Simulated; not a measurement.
# 1T-CdCl₂ monolayer from above and from the side

1T-CdCl₂ monolayer; a = 3.849 Å in the plane. Cell and atoms were relaxed with PBE with D3(BJ) dispersion.

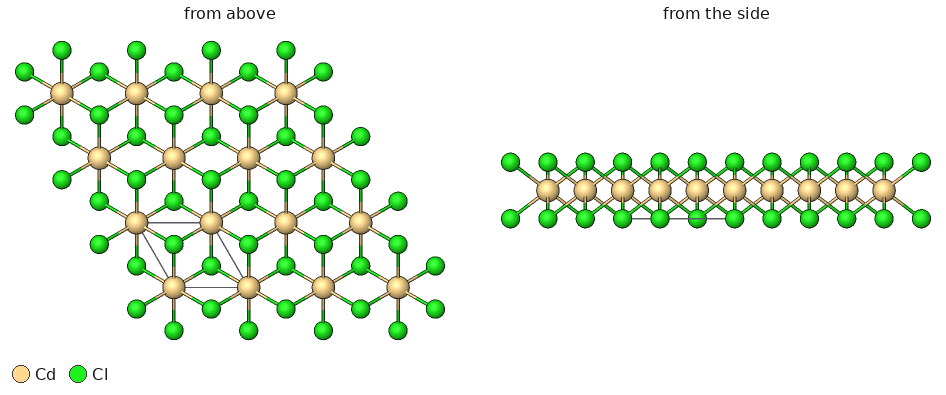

From bottom to top the planes hold Cl, Cd, Cl, and the layer measures 2.91 Å from the lowest to the highest nuclei. Around each Cd lie six Cl, at the corners of an octahedron, 2.66 Å away. Seen from above, the upper and lower neighbours of Cd show at different places, turned by about 60°, which tells the octahedron from a prism.

Run time: 74 s on 2 threads of Arm Neoverse N1, shared host (cell relaxation, PBE-D3(BJ), CdCl2, 3 atoms, k-mesh 12×12×1, cutoff 420 eV).
